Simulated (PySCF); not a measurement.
# Run report: AgClF (charge +1), geometry relaxation

System: AgClF, charge +1.
Method: PBE0-D3(BJ)/def2-SVP geometry optimisation, gas phase (PySCF 2.14.0).

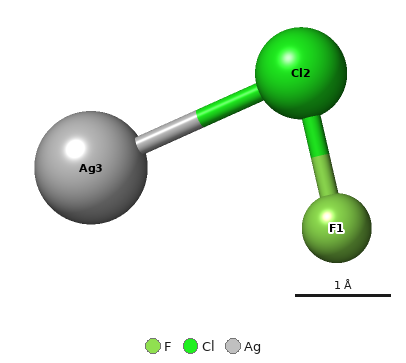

Fig. 1: The structure as given in the input (ball-and-stick view, seen at a tilt; atoms are numbered from 1 in the order of the input). Sticks mark near contacts. Bond lengths as drawn: Ag–Cl 2.53 Å and Cl–F 1.68 Å.

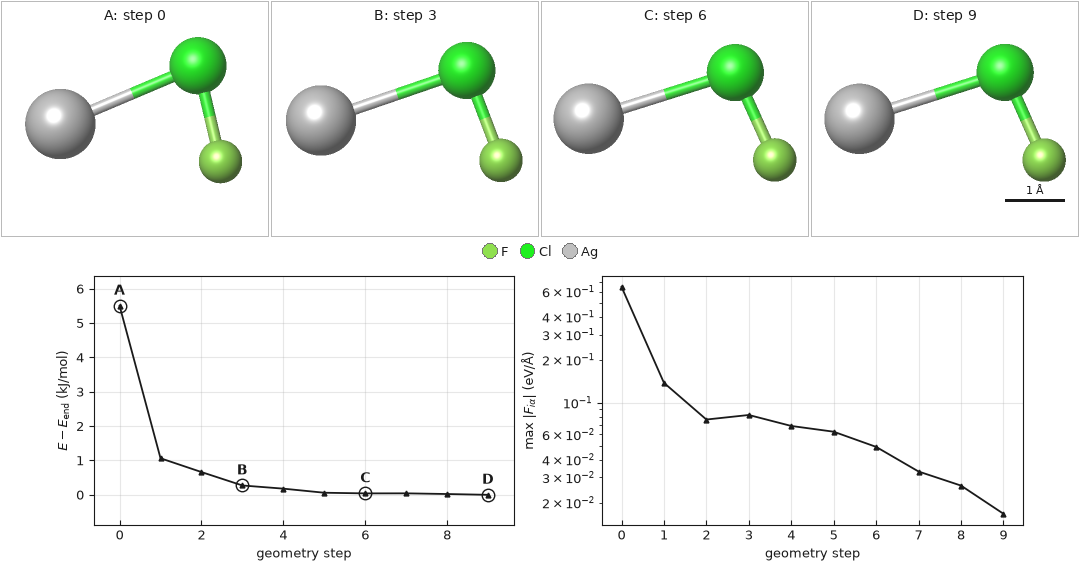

Fig. 2: Frames of the relaxation (ball-and-stick view, seen at a tilt) above the curves, on which the letters mark them (steps are counted from 0).

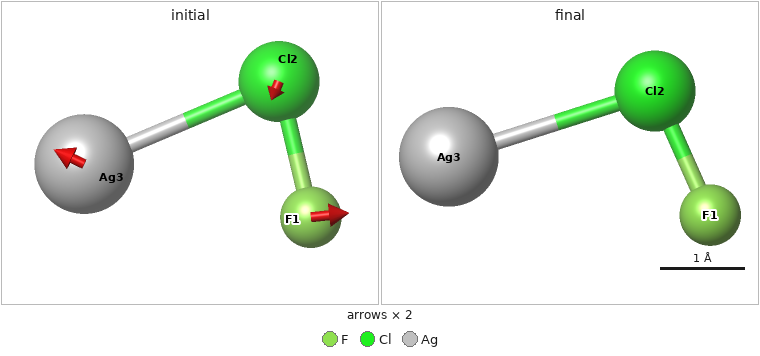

Fig. 3: Before (left) and after (right) the relaxation, at one scale (ball-and-stick view, seen at a tilt). The red arrows give the displacements, magnified 2 times. F1 moves most after the best rigid fit: 0.23 Å. By element the largest moves are F 0.23 Å, Ag 0.20 Å, Cl 0.12 Å. Among the contacts that change: Cl2–Ag3 2.534 → 2.592 Å, F1–Cl2 1.675 → 1.632 Å. Among the angles that change: F1–Cl2–Ag3 80.2° → 96.3°. Over 9 geometry steps the energy falls by 5.51 kJ/mol. The largest force component goes from 0.65 to 0.017 eV/Å. (Atoms are counted from 1 in the order of the input.)

These pictures come from the run below.

The input:
```
{"job": {"xc": "PBE0", "basis": "def2-SVP", "d3": "d3bj", "grid": 1, "kind": "geom"}, "charge": 1, "multiplicity": 1}
F      0.144668    -0.006744     0.489707
Cl    -0.849886    -0.018057    -0.858201
Ag    -2.599805    -0.176383     0.967644
```

The first line tells a small driver script what to run in PySCF; the rest is the geometry in Å.

Launched with:
```bash
OMP_NUM_THREADS=1 python <driver script> task.json out
```

Log:
```
step   0  E = -706.14922599  max force = 0.012612
step   1  E = -706.15091765  max force = 0.002681
step   2  E = -706.15107064  max force = 0.001483
step   3  E = -706.15121947  max force = 0.001597
step   4  E = -706.15125471  max force = 0.001337
step   5  E = -706.15130013  max force = 0.001220
step   6  E = -706.15130721  max force = 0.000955
step   7  E = -706.15130673  max force = 0.000642
step   8  E = -706.15131424  max force = 0.000511
step   9  E = -706.15132325  max force = 0.000325
optimisation converged
```

Trajectory as extended XYZ (Å, eV, eV/Å), 10 frames, from step=0 to step=9:
```
3
Properties=species:S:1:pos:R:3:forces:R:3 step=0 energy=-19215.29918
F     0.1447   -0.0067    0.4897   -0.2994   0.0158  -0.6485
Cl   -0.8499   -0.0181   -0.8582    0.6469  -0.0021   0.4184
Ag   -2.5998   -0.1764    0.9676   -0.3475  -0.0137   0.2301
3
Properties=species:S:1:pos:R:3:forces:R:3 step=1 energy=-19215.34521
F     0.2497    0.0016    0.4070    0.0724   0.0205  -0.0334
Cl   -0.8586   -0.0242   -0.7984    0.0655  -0.0231  -0.0388
Ag   -2.6962   -0.1786    0.9905   -0.1379   0.0026   0.0722
3
Properties=species:S:1:pos:R:3:forces:R:3 step=2 energy=-19215.34937
F     0.2676    0.0029    0.3970    0.0224   0.0180  -0.0629
Cl   -0.8562   -0.0288   -0.7947    0.0539  -0.0242   0.0324
Ag   -2.7164   -0.1754    0.9969   -0.0763   0.0062   0.0305
3
Properties=species:S:1:pos:R:3:forces:R:3 step=3 energy=-19215.35342
F     0.3042    0.0060    0.3698   -0.0110   0.0152  -0.0550
Cl   -0.8563   -0.0414   -0.7832   -0.0059  -0.0243   0.0821
Ag   -2.7529   -0.1658    1.0126    0.0169   0.0091  -0.0271
3
Properties=species:S:1:pos:R:3:forces:R:3 step=4 energy=-19215.35438
F     0.3201    0.0084    0.3525   -0.0045   0.0155  -0.0333
Cl   -0.8617   -0.0496   -0.7757   -0.0327  -0.0239   0.0688
Ag   -2.7634   -0.1600    1.0223    0.0372   0.0084  -0.0354
3
Properties=species:S:1:pos:R:3:forces:R:3 step=5 energy=-19215.35562
F     0.3488    0.0146    0.3117    0.0108   0.0149   0.0072
Cl   -0.8800   -0.0684   -0.7589   -0.0627  -0.0213   0.0235
Ag   -2.7738   -0.1475    1.0464    0.0519   0.0064  -0.0307
3
Properties=species:S:1:pos:R:3:forces:R:3 step=6 energy=-19215.35581
F     0.3636    0.0201    0.2782    0.0081   0.0092   0.0228
Cl   -0.8997   -0.0834   -0.7474   -0.0491  -0.0159  -0.0129
Ag   -2.7690   -0.1379    1.0684    0.0410   0.0067  -0.0099
3
Properties=species:S:1:pos:R:3:forces:R:3 step=7 energy=-19215.35580
F     0.3626    0.0223    0.2604    0.0000   0.0045   0.0165
Cl   -0.9158   -0.0923   -0.7454   -0.0094  -0.0107  -0.0330
Ag   -2.7518   -0.1311    1.0843    0.0094   0.0062   0.0165
3
Properties=species:S:1:pos:R:3:forces:R:3 step=8 energy=-19215.35600
F     0.3596    0.0220    0.2614   -0.0028   0.0046   0.0099
Cl   -0.9166   -0.0927   -0.7479   -0.0028  -0.0102  -0.0263
Ag   -2.7480   -0.1304    1.0857    0.0056   0.0056   0.0164
3
Properties=species:S:1:pos:R:3:forces:R:3 step=9 energy=-19215.35625
F     0.3556    0.0216    0.2620   -0.0046   0.0048   0.0028
Cl   -0.9177   -0.0936   -0.7516    0.0020  -0.0095  -0.0167
Ag   -2.7429   -0.1292    1.0888    0.0026   0.0047   0.0140
```

Summary:

```tsv
quantity	value
outcome	converged
total energy	−706.151323 hartree
point group	Cs
hardware	1 CPU thread, shared host
wall time	18 s
peak memory	0.36 GiB
```

Hardware: one thread of Intel Xeon Platinum 8259CL. The machine was shared with other jobs.
